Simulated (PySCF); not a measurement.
**COS: single-point calculation**

System: COS, SMILES O=C=S.
Method: RKS PBE-D4/def2-SVP (PySCF 2.14.0).

The geometry comes from this level: PBE-D4/def2-SVP.

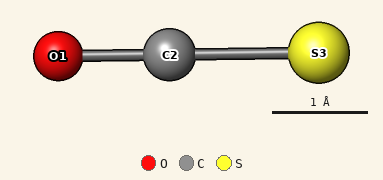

**Figure 1.** The structure as given in the input (ball-and-stick view, seen at a tilt; atoms are numbered from 1 in the order of the input).

**Input**
```python
import json, numpy as np
from pyscf import gto, scf, dft, mp, cc, lib
mol = gto.M(atom="""
O     -0.000000    -0.000000    -1.307369
C      0.000000    -0.000000    -0.134213
S      0.000000    -0.000000     1.440193
""", basis='def2-SVP', charge=0, spin=0, verbose=3, max_memory=4000)
def mean_field(mol):
    mf = dft.RKS(mol, xc='pbe').density_fit()
    mf.grids.level = 4
    mf.disp = "d4"
    mf.conv_tol = 1e-10; mf.chkfile = None; mf.max_cycle = 100
    return mf
last = {}
def solved(mol):
    mf = mean_field(mol); mf.kernel(last.get('dm'))
    if not mf.converged: mf = mf.newton().run(mf.mo_coeff, mf.mo_occ).undo_soscf()
    assert mf.converged
    last['dm'] = mf.make_rdm1()
    return mf
out = {}
def energy(mol, gradient=False):
    mf = out['mf'] = solved(mol)
    e = mf.e_tot
    out.update(e=e, ref=mf.e_tot)
    if not gradient: return e
    return e, mf.nuc_grad_method().kernel()
print('Total energy: %.8f Eh' % energy(mol))
mf = out.pop('mf')
out['dipole'] = mf.dip_moment(unit='Debye').tolist()
h = mf.Hessian().kernel()
d = np.random.default_rng(1).normal(size=(mol.natm, 3)); d *= 0.01 / np.linalg.norm(d); x = mol.atom_coords()   # check against two gradients
dg = (energy(mol.set_geom_(x + d, 'bohr', inplace=False).set(verbose=0), True)[1] - energy(mol.set_geom_(x - d, 'bohr', inplace=False).set(verbose=0), True)[1]) / 2
off = np.linalg.norm(np.einsum('ijab,jb->ia', h, d) - dg) / np.linalg.norm(dg); print('Hessian against finite differences: %.4f' % off); assert off < 0.04
energy(mol.set(verbose=0)); out.pop('mf')
from pyscf.hessian import thermo
w = thermo.harmonic_analysis(mol, h, imaginary_freq=False)['freq_wavenumber']
print('Vibrations: ' + ' '.join('%.2f' % v for v in w) + ' cm-1, zero-point energy %.6f eV' % (w[w > 0].sum() / 2 / 8065.544))
out['hessian'] = h.transpose(0, 2, 1, 3).reshape(3 * mol.natm, -1).tolist()
out['x'] = mol.atom_coords(unit='angstrom').tolist()
json.dump(out, open('result.json', 'w'))
```

Launch command:
```bash
OMP_NUM_THREADS=2 python input.py
```

**Output**
```
converged SCF energy = -511.048804051486
Total energy: -511.04880405 Eh
Dipole moment(X, Y, Z, Debye): -0.00000, -0.00000,  0.58416
WARN: DFTD4 does not support analytical Hessian, using finite difference.
Hessian against finite differences: 0.0018
Vibrations: 500.20 500.20 877.46 2104.14 cm-1, zero-point energy 0.246853 eV
```

**Key numbers**

```csv
quantity,value
outcome,converged
total energy,−13906.3464 eV
hardware,"2 threads of Intel Xeon @ 2.50GHz (Skylake/Cascade Lake), 189 GiB of memory available, shared host"
wall time,30 s (CPU time 64 s)
peak memory,0.67 GiB
```
